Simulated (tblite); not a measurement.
**C5H12Si: geometry relaxation (part 1 of 2)**

- system: C5H12Si
- method: GFN2-xTB geometry optimisation, gas phase (tblite 0.8.0)

It belongs to a series of runs on one base structure; here: constitutional isomer.

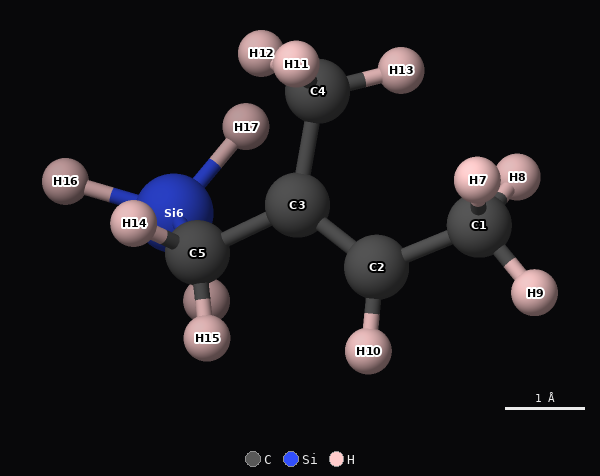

Fig. 1: The structure as given in the input (ball-and-stick view, seen at a tilt; atoms are numbered from 1 in the order of the input). Bond lengths as drawn: C–C 1.35 to 1.48 Å, C–H 1.08 to 1.13 Å, C–Si 1.86 Å and H–Si 1.47 Å.

### Input
```
{"job": {"kind": "relax", "xc": "GFN2-xTB", "basis": "xTB"}, "charge": 0, "multiplicity": 1}
C     -2.450900    -0.372100    -0.217100
C     -1.087400    -0.490900    -0.778600
C     -0.039300     0.213600    -0.291300
C     -0.337700     1.157500     0.810800
C      1.297300     0.033000    -0.892900
Si     2.424700    -0.550500     0.462100
H     -2.929500     0.609100    -0.402600
H     -2.489900    -0.608200     0.881900
H     -3.094100    -1.170400    -0.684100
H     -0.953800    -1.200500    -1.579700
H     -0.629900     2.119100     0.333300
H      0.608900     1.363500     1.344700
H     -1.147200     0.785000     1.506400
H      1.650800     1.010200    -1.310700
H      1.175700    -0.708300    -1.707600
H      3.732000     0.119500     0.451200
H      1.725100    -0.296500     1.732900
H      2.536500    -2.006800     0.329500
```

The first line tells a small driver script what to run in tblite; the rest is the geometry in Å.

Launch command:
```bash
OMP_NUM_THREADS=1 python <driver script> task.json out
```

### The program's output
```
step      E/eV     max force
  0    -503.65553    2.730
  1    -503.81702    2.539
  2    -503.89899    0.672
  3    -503.94135    0.515
  4    -503.97930    0.406
  5    -503.99567    0.312
  6    -504.01445    0.304
  7    -504.02765    0.329
  8    -504.04211    0.303
  9    -504.05431    0.233
 10    -504.06481    0.240
 11    -504.07319    0.255
 12    -504.08075    0.251
 13    -504.08801    0.220
 14    -504.09508    0.229
 15    -504.10134    0.198
 16    -504.10630    0.140
 17    -504.10978    0.128
 18    -504.11221    0.144
 19    -504.11420    0.151
 20    -504.11607    0.136
 21    -504.11799    0.132
 22    -504.12004    0.136
 23    -504.12213    0.108
 24    -504.12398    0.079
 25    -504.12532    0.077
 26    -504.12623    0.071
 27    -504.12704    0.063
 28    -504.12798    0.079
 29    -504.12912    0.091
 30    -504.13040    0.098
 31    -504.13168    0.078
 32    -504.13286    0.083
 33    -504.13385    0.064
 34    -504.13461    0.059
 35    -504.13521    0.049
 36    -504.13575    0.064
 37    -504.13624    0.059
 38    -504.13665    0.046
 39    -504.13698    0.041
 40    -504.13727    0.042
 41    -504.13757    0.051
 42    -504.13787    0.050
 43    -504.13814    0.043
 44    -504.13840    0.051
 45    -504.13875    0.060
 46    -504.13924    0.064
 47    -504.13980    0.063
 48    -504.14034    0.055
 49    -504.14088    0.059
 50    -504.14154    0.069
 51    -504.14252    0.072
 52    -504.14392    0.085
 53    -504.14560    0.095
 54    -504.14723    0.103
 55    -504.14870    0.091
 56    -504.15001    0.083
 57    -504.15110    0.087
 58    -504.15198    0.090
 59    -504.15290    0.098
 60    -504.15376    0.068
 61    -504.15487    0.061
 62    -504.15544    0.059
 63    -504.15627    0.085
 64    -504.15681    0.072
 65    -504.15733    0.053
 66    -504.15778    0.052
 67    -504.15824    0.070
 68    -504.15871    0.088
 69    -504.15924    0.077
 70    -504.15991    0.065
 71    -504.16057    0.049
 72    -504.16106    0.048
 73    -504.16140    0.041
 74    -504.16164    0.043
 75    -504.16184    0.033
 76    -504.16208    0.034
 77    -504.16233    0.034
 78    -504.16258    0.040
 79    -504.16280    0.040
 80    -504.16300    0.037
 81    -504.16320    0.032
 82    -504.16345    0.040
 83    -504.16372    0.044
 84    -504.16397    0.035
 85    -504.16414    0.026
 86    -504.16427    0.028
 87    -504.16440    0.037
 88    -504.16459    0.036
 89    -504.16482    0.038
 90    -504.16508    0.041
 91    -504.16533    0.040
 92    -504.16561    0.051
 93    -504.16589    0.054
 94    -504.16623    0.072
 95    -504.16657    0.052
 96    -504.16704    0.062
 97    -504.16765    0.083
 98    -504.16858    0.104
 99    -504.16936    0.099
100    -504.16988    0.124
101    -504.17036    0.065
102    -504.17078    0.055
103    -504.17126    0.078
104    -504.17178    0.092
105    -504.17225    0.075
106    -504.17258    0.035
107    -504.17280    0.024
108    -504.17294    0.037
109    -504.17303    0.025
110    -504.17308    0.018
111    -504.17312    0.014
112    -504.17315    0.016
113    -504.17319    0.018
114    -504.17326    0.015
115    -504.17332    0.016
116    -504.17338    0.020
117    -504.17342    0.021
118    -504.17346    0.018
119    -504.17350    0.017
120    -504.17354    0.014
121    -504.17356    0.012
122    -504.17357    0.011
123    -504.17358    0.007
```

### Trajectory as extended XYZ (Å, eV, eV/Å), 27 of the 124 frames kept, from step=0 to step=123
```
18
Properties=species:S:1:pos:R:3:forces:R:3 step=0 energy=-503.65553
C    -2.4509   -0.3721   -0.2171   -1.5220  -1.1790   0.2150
C    -1.0874   -0.4909   -0.7786    1.0730   0.5980   0.5410
C    -0.0393    0.2136   -0.2913   -2.2770  -1.2260  -0.8750
C    -0.3377    1.1575    0.8108    0.4690   0.9530   0.3960
C     1.2973    0.0330   -0.8929   -0.1070   0.8750  -0.9250
Si    2.4247   -0.5505    0.4621    0.7270  -0.6820   0.8210
H    -2.9295    0.6091   -0.4026    0.3430  -0.5040   0.1850
H    -2.4899   -0.6082    0.8819    0.1120   0.4330  -0.8650
H    -3.0941   -1.1704   -0.6841    0.3930   0.8590   0.3000
H    -0.9538   -1.2005   -1.5797    0.0400   0.0170  -0.0740
H    -0.6299    2.1191    0.3333   -0.1840  -0.4540   0.5510
H     0.6089    1.3635    1.3447   -0.7420   0.0690   0.0930
H    -1.1472    0.7850    1.5064    1.1100   0.5830  -0.8000
H     1.6508    1.0102   -1.3107   -0.2380  -0.7410   0.1030
H     1.1757   -0.7083   -1.7076    0.3770   0.5820   0.2810
H     3.7320    0.1195    0.4512   -0.1010  -0.0650  -0.0150
H     1.7251   -0.2965    1.7329    0.3840  -0.1490   0.0340
H     2.5365   -2.0068    0.3295    0.1440   0.0320   0.0320
18
Properties=species:S:1:pos:R:3:forces:R:3 step=5 energy=-503.99567
C    -2.4947   -0.4166   -0.2212   -0.1600  -0.1410  -0.0210
C    -1.1173   -0.5136   -0.7694    0.2330   0.0200  -0.0880
C    -0.0994    0.2071   -0.3177    0.0640  -0.0030  -0.0580
C    -0.3072    1.1891    0.7850   -0.0640   0.2260   0.0960
C     1.2724    0.0525   -0.8791    0.1370   0.0390  -0.1790
Si    2.4437   -0.5819    0.4847   -0.0250  -0.0450  -0.0220
H    -2.9117    0.5711   -0.3895   -0.1220   0.1230  -0.0750
H    -2.4899   -0.5847    0.8532   -0.0870  -0.0990   0.0950
H    -3.1253   -1.1580   -0.6933   -0.2250  -0.0590  -0.0030
H    -0.9544   -1.1988   -1.5860   -0.0510  -0.1040  -0.0510
H    -0.6599    2.1269    0.3692   -0.0320   0.2430  -0.0490
H     0.5848    1.3831    1.3696    0.1140   0.1010  -0.1610
H    -1.0703    0.8338    1.4648   -0.1380  -0.0440   0.1710
H     1.6350    0.9897   -1.3152   -0.0970   0.0060   0.2020
H     1.2203   -0.6617   -1.7033    0.1140   0.0060  -0.0010
H     3.7331    0.1134    0.4499   -0.0180  -0.0720  -0.0320
H     1.7712   -0.3169    1.7549    0.2230  -0.1270   0.1770
H     2.5606   -2.0282    0.3317    0.1330  -0.0680   0.0000
18
Properties=species:S:1:pos:R:3:forces:R:3 step=9 energy=-504.05431
C    -2.5228   -0.4411   -0.2323    0.1040   0.1280  -0.0200
C    -1.1207   -0.5241   -0.7766   -0.1810   0.0510   0.0580
C    -0.1101    0.2198   -0.3290   -0.1230  -0.0380   0.0380
C    -0.3142    1.2310    0.7766   -0.0280  -0.1600  -0.1110
C     1.2774    0.0558   -0.8759   -0.1290   0.0160   0.1470
Si    2.4440   -0.6058    0.4881    0.0180  -0.0110   0.0400
H    -2.9283    0.5606   -0.3996   -0.0360  -0.1030  -0.0210
H    -2.5152   -0.6020    0.8504   -0.0750  -0.0860  -0.1490
H    -3.1897   -1.1682   -0.6980    0.1810   0.0870   0.0630
H    -0.9639   -1.2201   -1.5949    0.0210   0.0610   0.1690
H    -0.6789    2.1817    0.3762    0.0490  -0.1470  -0.0070
H     0.6007    1.4211    1.3374   -0.0480   0.0510  -0.2220
H    -1.0587    0.8554    1.4793    0.0330   0.1060  -0.0330
H     1.6187    1.0085   -1.2778    0.1130   0.1150   0.1040
H     1.2671   -0.6449   -1.7130   -0.0580   0.0260   0.0190
H     3.7310    0.0918    0.4399    0.0250  -0.0430  -0.0570
H     1.8500   -0.3603    1.8059    0.0940  -0.0880   0.0140
H     2.6050   -2.0529    0.3316    0.0390   0.0370  -0.0310
18
Properties=species:S:1:pos:R:3:forces:R:3 step=14 energy=-504.09508
C    -2.5398   -0.4366   -0.2411   -0.1130  -0.0480   0.0200
C    -1.1452   -0.5194   -0.7729    0.0170  -0.0540  -0.0150
C    -0.1355    0.2196   -0.3309    0.0890   0.0570   0.0930
C    -0.3253    1.2379    0.7512   -0.0080   0.1680   0.1210
C     1.2609    0.0668   -0.8433    0.1070  -0.0190   0.0030
Si    2.4475   -0.6233    0.4956    0.0840  -0.0450   0.0510
H    -2.9618    0.5522   -0.4130   -0.0250   0.0450   0.0540
H    -2.5527   -0.6351    0.8305    0.0050   0.0920   0.0630
H    -3.1928   -1.1680   -0.7051    0.0170  -0.0560  -0.1520
H    -0.9672   -1.2317   -1.5622   -0.0120  -0.1160  -0.0710
H    -0.6916    2.1850    0.3597   -0.1150   0.0150  -0.1970
H     0.6116    1.4578    1.2519    0.0880  -0.0380   0.0510
H    -1.0471    0.8966    1.4896    0.0180  -0.0300   0.0310
H     1.6285    1.0333   -1.2017   -0.0270  -0.0200   0.1050
H     1.2780   -0.6090   -1.7008   -0.0650   0.0310  -0.0080
H     3.7397    0.0636    0.4105    0.0030   0.0040  -0.0620
H     1.9348   -0.4202    1.8528   -0.0260  -0.0090  -0.0240
H     2.6492   -2.0632    0.3177   -0.0370   0.0240  -0.0620
18
Properties=species:S:1:pos:R:3:forces:R:3 step=19 energy=-504.11420
C    -2.5557   -0.4405   -0.2478    0.0430  -0.0040  -0.0150
C    -1.1502   -0.5229   -0.7650    0.0670   0.0040   0.0450
C    -0.1411    0.2172   -0.3137    0.0260  -0.0590  -0.0080
C    -0.3290    1.2626    0.7470    0.0030  -0.0600  -0.0410
C     1.2622    0.0666   -0.8141   -0.0110  -0.0050  -0.0020
Si    2.4655   -0.6399    0.5056   -0.0320   0.0050  -0.0720
H    -2.9836    0.5493   -0.4076    0.0210   0.0010  -0.0380
H    -2.5759   -0.6319    0.8263   -0.0290  -0.0220  -0.0090
H    -3.1860   -1.1752   -0.7411   -0.0200   0.0190   0.0080
H    -0.9717   -1.2529   -1.5450    0.0180   0.0300   0.0570
H    -0.7226    2.1821    0.3097    0.0180  -0.0330   0.0310
H     0.6268    1.4786    1.2192   -0.0890   0.1190   0.0280
H    -1.0325    0.9205    1.5031    0.0080   0.0540   0.0300
H     1.6318    1.0452   -1.1348   -0.0320  -0.0260   0.0330
H     1.2688   -0.5797   -1.6943    0.0300   0.0190   0.0240
H     3.7505    0.0517    0.3783    0.0230   0.0120  -0.0130
H     1.9715   -0.4537    1.8710   -0.0240   0.0150  -0.0170
H     2.6626   -2.0706    0.2917   -0.0210  -0.0680  -0.0400
18
Properties=species:S:1:pos:R:3:forces:R:3 step=24 energy=-504.12398
C    -2.5571   -0.4442   -0.2543   -0.0150   0.0150   0.0180
C    -1.1423   -0.5336   -0.7442   -0.0610  -0.0310   0.0070
C    -0.1338    0.2030   -0.2910   -0.0470   0.0340   0.0490
C    -0.3335    1.2707    0.7440   -0.0090   0.0530   0.0570
C     1.2653    0.0625   -0.7960   -0.0150   0.0170   0.0210
Si    2.4777   -0.6603    0.4960    0.0390  -0.0360   0.0290
H    -2.9830    0.5462   -0.4205    0.0700   0.0160  -0.0300
H    -2.6034   -0.6377    0.8183   -0.0130  -0.0200   0.0010
H    -3.1863   -1.1709   -0.7622    0.0240   0.0010   0.0160
H    -0.9625   -1.2654   -1.5188    0.0590  -0.0380   0.0030
H    -0.7423    2.1692    0.2813   -0.0610   0.0030  -0.0180
H     0.6087    1.5412    1.2116    0.0580   0.0030   0.0000
H    -1.0225    0.9527    1.5230   -0.0460  -0.0280  -0.0180
H     1.6230    1.0527   -1.0816    0.0310   0.0430  -0.0590
H     1.2765   -0.5594   -1.6911    0.0120   0.0040  -0.0280
H     3.7594    0.0437    0.3512   -0.0290  -0.0600   0.0120
H     1.9876   -0.4699    1.8654    0.0150  -0.0090  -0.0620
H     2.6597   -2.0943    0.2572   -0.0120   0.0330   0.0030
18
Properties=species:S:1:pos:R:3:forces:R:3 step=28 energy=-504.12798
C    -2.5579   -0.4445   -0.2537    0.0270  -0.0270  -0.0110
C    -1.1407   -0.5411   -0.7328    0.0740   0.0090   0.0250
C    -0.1362    0.2023   -0.2775    0.0380   0.0190  -0.0360
C    -0.3375    1.2795    0.7506   -0.0240  -0.0110  -0.0370
C     1.2640    0.0663   -0.7890    0.0100   0.0310  -0.0290
Si    2.4829   -0.6706    0.4905   -0.0510   0.0280  -0.0420
H    -2.9672    0.5505   -0.4320    0.0220  -0.0060   0.0180
H    -2.6161   -0.6431    0.8173   -0.0130   0.0320   0.0020
H    -3.1836   -1.1694   -0.7664   -0.0170   0.0000  -0.0150
H    -0.9470   -1.2750   -1.5047    0.0080  -0.0030   0.0530
H    -0.7603    2.1639    0.2716   -0.0250   0.0130   0.0270
H     0.6074    1.5650    1.2100   -0.0540  -0.0330  -0.0250
H    -1.0285    0.9597    1.5279    0.0140   0.0020   0.0040
H     1.6232    1.0585   -1.0750   -0.0110  -0.0110  -0.0020
H     1.2805   -0.5492   -1.6910   -0.0390   0.0250   0.0280
H     3.7610    0.0295    0.3446    0.0520  -0.0290   0.0000
H     1.9922   -0.4752    1.8529   -0.0100  -0.0080   0.0440
H     2.6550   -2.1008    0.2448   -0.0010  -0.0310  -0.0040
18
Properties=species:S:1:pos:R:3:forces:R:3 step=33 energy=-504.13385
C    -2.5508   -0.4522   -0.2570    0.0080   0.0290   0.0110
C    -1.1227   -0.5583   -0.7014   -0.0420  -0.0250  -0.0260
C    -0.1325    0.2113   -0.2625   -0.0380  -0.0170  -0.0150
C    -0.3575    1.2978    0.7468   -0.0010   0.0010  -0.0050
C     1.2656    0.0848   -0.7785   -0.0010  -0.0120   0.0110
Si    2.4850   -0.6874    0.4756    0.0420  -0.0090   0.0450
H    -2.9322    0.5518   -0.4461   -0.0240  -0.0050   0.0040
H    -2.6489   -0.6413    0.8129    0.0340  -0.0050   0.0040
H    -3.1798   -1.1649   -0.7854    0.0500   0.0190  -0.0020
H    -0.9124   -1.3044   -1.4540    0.0040  -0.0640  -0.0020
H    -0.8098    2.1619    0.2588    0.0010   0.0380   0.0240
H     0.5860    1.6049    1.1894    0.0020   0.0490   0.0220
H    -1.0303    0.9773    1.5396    0.0020  -0.0320  -0.0120
H     1.6233    1.0782   -1.0532    0.0190   0.0400  -0.0030
H     1.2701   -0.5177   -1.6866   -0.0070  -0.0080  -0.0450
H     3.7824   -0.0174    0.3265   -0.0100  -0.0280   0.0010
H     2.0088   -0.4979    1.8473    0.0040  -0.0070  -0.0130
H     2.6469   -2.1203    0.2158   -0.0420   0.0370   0.0020
18
Properties=species:S:1:pos:R:3:forces:R:3 step=38 energy=-504.13665
C    -2.5429   -0.4503   -0.2555   -0.0090  -0.0110  -0.0090
C    -1.1164   -0.5672   -0.6972    0.0190   0.0280   0.0060
C    -0.1327    0.2149   -0.2646    0.0310   0.0330  -0.0050
C    -0.3652    1.3030    0.7444    0.0040   0.0070   0.0040
C     1.2666    0.0917   -0.7807    0.0180   0.0040  -0.0090
Si    2.4852   -0.6882    0.4735   -0.0240   0.0030  -0.0140
H    -2.9217    0.5538   -0.4478   -0.0060   0.0060   0.0090
H    -2.6459   -0.6391    0.8142    0.0250  -0.0110  -0.0070
H    -3.1674   -1.1597   -0.7901   -0.0230  -0.0230   0.0040
H    -0.8997   -1.3304   -1.4332   -0.0190   0.0100   0.0270
H    -0.8264    2.1700    0.2675   -0.0030  -0.0280  -0.0020
H     0.5738    1.6235    1.1909   -0.0120  -0.0090  -0.0190
H    -1.0324    0.9686    1.5371    0.0070  -0.0050  -0.0170
H     1.6260    1.0870   -1.0546   -0.0090  -0.0200   0.0210
H     1.2637   -0.5080   -1.6929    0.0310   0.0170   0.0110
H     3.7926   -0.0411    0.3250   -0.0020  -0.0010  -0.0010
H     2.0068   -0.5018    1.8436    0.0040   0.0100   0.0050
H     2.6272   -2.1202    0.2089   -0.0320  -0.0100  -0.0030
18
Properties=species:S:1:pos:R:3:forces:R:3 step=43 energy=-504.13814
C    -2.5421   -0.4520   -0.2586    0.0090   0.0000   0.0180
C    -1.1119   -0.5670   -0.6896   -0.0050  -0.0130  -0.0110
C    -0.1303    0.2214   -0.2637   -0.0130  -0.0260  -0.0060
C    -0.3704    1.3122    0.7395   -0.0050  -0.0070  -0.0150
C     1.2703    0.0982   -0.7750   -0.0050   0.0170   0.0000
Si    2.4847   -0.6963    0.4707   -0.0030  -0.0080   0.0030
H    -2.9200    0.5532   -0.4480   -0.0070  -0.0110   0.0110
H    -2.6443   -0.6455    0.8097   -0.0110  -0.0050   0.0190
H    -3.1654   -1.1621   -0.7961    0.0120   0.0110   0.0120
H    -0.8944   -1.3477   -1.4049    0.0250   0.0120  -0.0330
H    -0.8478    2.1683    0.2618   -0.0150   0.0120  -0.0160
H     0.5660    1.6476    1.1779    0.0110  -0.0020   0.0010
H    -1.0289    0.9695    1.5353    0.0040   0.0010   0.0110
H     1.6286    1.0962   -1.0330    0.0260   0.0260  -0.0040
H     1.2736   -0.4888   -1.6947    0.0110   0.0030  -0.0010
H     3.7982   -0.0631    0.3158   -0.0020  -0.0040  -0.0010
H     2.0199   -0.5099    1.8452   -0.0050   0.0150   0.0080
H     2.6055   -2.1279    0.1963   -0.0260  -0.0210   0.0040
18
Properties=species:S:1:pos:R:3:forces:R:3 step=47 energy=-504.13980
C    -2.5352   -0.4541   -0.2523    0.0170  -0.0210   0.0050
C    -1.1071   -0.5672   -0.6912    0.0380  -0.0140  -0.0090
C    -0.1268    0.2265   -0.2726    0.0170   0.0340   0.0120
C    -0.3752    1.3138    0.7325    0.0020   0.0130   0.0240
C     1.2774    0.1108   -0.7791   -0.0140   0.0000  -0.0080
Si    2.4776   -0.7016    0.4709   -0.0410   0.0190  -0.0180
H    -2.9179    0.5498   -0.4380    0.0100  -0.0030   0.0170
H    -2.6317   -0.6517    0.8162   -0.0090   0.0010   0.0090
H    -3.1600   -1.1631   -0.7885    0.0030  -0.0100   0.0040
H    -0.8828   -1.3528   -1.3983   -0.0140  -0.0020  -0.0610
H    -0.8656    2.1679    0.2612    0.0280  -0.0260   0.0060
H     0.5598    1.6525    1.1737   -0.0170   0.0200  -0.0330
H    -1.0265    0.9588    1.5298    0.0030   0.0160  -0.0040
H     1.6414    1.1105   -1.0323   -0.0220  -0.0470   0.0280
H     1.2889   -0.4766   -1.6994   -0.0070   0.0360   0.0040
H     3.7969   -0.0828    0.3164    0.0210  -0.0220  -0.0090
H     2.0166   -0.4976    1.8438   -0.0080   0.0040   0.0170
H     2.5615   -2.1366    0.1958   -0.0070   0.0020   0.0180
18
Properties=species:S:1:pos:R:3:forces:R:3 step=52 energy=-504.14392
C    -2.5171   -0.4714   -0.2412   -0.0160  -0.0030  -0.0100
C    -1.0876   -0.5783   -0.6866   -0.0530   0.0310   0.0060
C    -0.1215    0.2396   -0.2790   -0.0220  -0.0810   0.0100
C    -0.3887    1.3300    0.7170    0.0050  -0.0080  -0.0340
C     1.2868    0.1379   -0.7694    0.0090  -0.0090  -0.0050
Si    2.4585   -0.7231    0.4699    0.0370  -0.0130   0.0160
H    -2.9076    0.5330   -0.4126    0.0560  -0.0060  -0.0200
H    -2.6241   -0.6753    0.8260    0.0680  -0.0320  -0.0130
H    -3.1443   -1.1732   -0.7836    0.0120  -0.0340  -0.0080
H    -0.8601   -1.3662   -1.3941   -0.0170   0.0660   0.0260
H    -0.9141    2.1552    0.2377   -0.0370   0.0450  -0.0090
H     0.5417    1.7120    1.1270    0.0230   0.0110   0.0320
H    -1.0134    0.9671    1.5306    0.0070   0.0110   0.0210
H     1.6618    1.1407   -0.9745    0.0010   0.0650  -0.0040
H     1.3207   -0.4112   -1.7106   -0.0430  -0.0150  -0.0330
H     3.8030   -0.1594    0.2924   -0.0240  -0.0590  -0.0030
H     2.0335   -0.4903    1.8514   -0.0130  -0.0020  -0.0160
H     2.4639   -2.1609    0.1880    0.0060   0.0330   0.0440
18
Properties=species:S:1:pos:R:3:forces:R:3 step=57 energy=-504.15110
C    -2.4757   -0.5041   -0.2165    0.0210   0.0030  -0.0080
C    -1.0572   -0.5822   -0.6921    0.0250   0.0040  -0.0190
C    -0.1065    0.2595   -0.2990   -0.0030   0.0740  -0.0060
C    -0.4079    1.3485    0.6893    0.0040   0.0350   0.0380
C     1.3081    0.1882   -0.7788   -0.0140   0.0240  -0.0020
Si    2.4138   -0.7454    0.4689   -0.0250   0.0070  -0.0060
H    -2.8605    0.5051   -0.3626   -0.0820  -0.0250  -0.0140
H    -2.5486   -0.7268    0.8502    0.0250  -0.0240  -0.0300
H    -3.1055   -1.2064   -0.7562    0.0000   0.0280   0.0060
H    -0.8275   -1.3606   -1.4051    0.0290  -0.0230  -0.0090
H    -0.9939    2.1426    0.2214    0.0210  -0.0400  -0.0070
H     0.5092    1.7868    1.0756   -0.0140  -0.0100   0.0140
H    -0.9924    0.9579    1.5211    0.0300   0.0350   0.0250
H     1.6955    1.1999   -0.9190   -0.0450  -0.0200  -0.0080
H     1.3572   -0.3118   -1.7480   -0.0140  -0.0060   0.0400
H     3.8026   -0.3234    0.2709    0.0200  -0.0320  -0.0140
H     2.0201   -0.4441    1.8473   -0.0010   0.0140  -0.0280
H     2.2603   -2.1772    0.2211    0.0230  -0.0460   0.0300
```

Time and hardware: the GFN2-xTB geometry optimisation behind this (18 atoms in its input) took 1.2 s (wall time) on one thread of Arm Neoverse N1, with a peak memory of 0.18 GiB. The host was shared with other jobs, which can slow a run.
